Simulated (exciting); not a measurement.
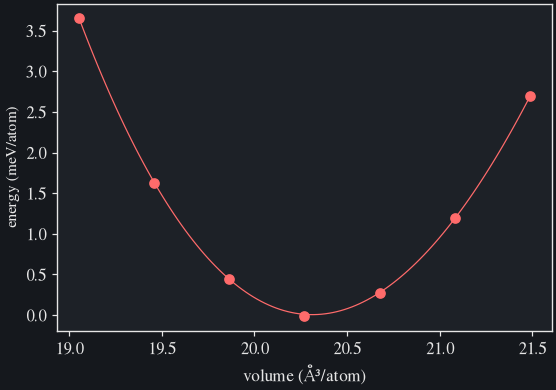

Caption: Energy against volume for Li, space group Im-3m (No. 229).

A third-order Birch–Murnaghan fit gives V0 = 20.31 Å³/atom, B0 = 13.7 GPa and B′ = 3.2. The energy is 3.65 meV/atom at volume 19.05 Å³/atom and 2.69 meV/atom at 21.49 Å³/atom; the lowest computed point is at volume 20.27 Å³/atom (−0.01 meV/atom).

Calculation (exciting sodium): all-electron LAPW DFT, no spin polarisation; energies at scaled volumes of the given cell, shape and fractions fixed, counted from the fit's minimum, third-order Birch-Murnaghan fit. Level: PBE.

k mesh 10×10×10; occupations Fermi–Dirac; smearing width 0.05 eV; potentials all electron LAPW+lo, shipped species files with second energy derivatives; program settings basis second, rgkmax 6.5.

Structure:
```
Li
1.0
    -1.71764    1.71764    1.71764
     1.71764   -1.71764    1.71764
     1.71764    1.71764   -1.71764
Li
1
Cartesian
  0.0000 0.0000 0.0000
```

Cost: 7 of the runs behind this (PBE equation of state) needed 25 to 37 s of wall time each (median 31 s), on one thread of AMD EPYC 7R43 (Zen 3). Launch command: `OMP_NUM_THREADS=1 exciting_smp`. The hosts were shared with other jobs.
